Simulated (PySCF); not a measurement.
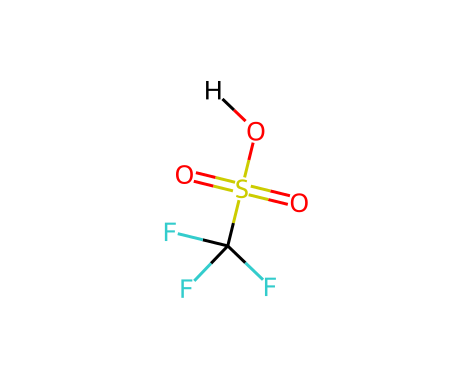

Structural formula above. Computed geometry: PBE0-D3(BJ)/def2-SVP optimisation. No frequency run is at hand to confirm it as a minimum.

What does the molecule look like in three dimensions?

The molecule is CHF3O3S. SMILES: `O=S(=O)(O)C(F)(F)F`. It has no ring. Among its groups: C–F bond. This geometry has C1 symmetry. Coordination, clear cases only: 1 O bent; 1 C tetrahedral.

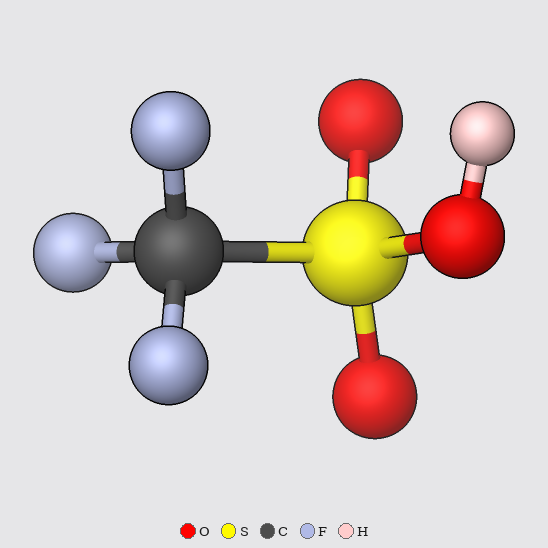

Timing: the PBE0-D3(BJ)/def2-SVP geometry optimisation behind this (9 atoms in its input) took 82 s (wall time) on one thread (processor not recorded).
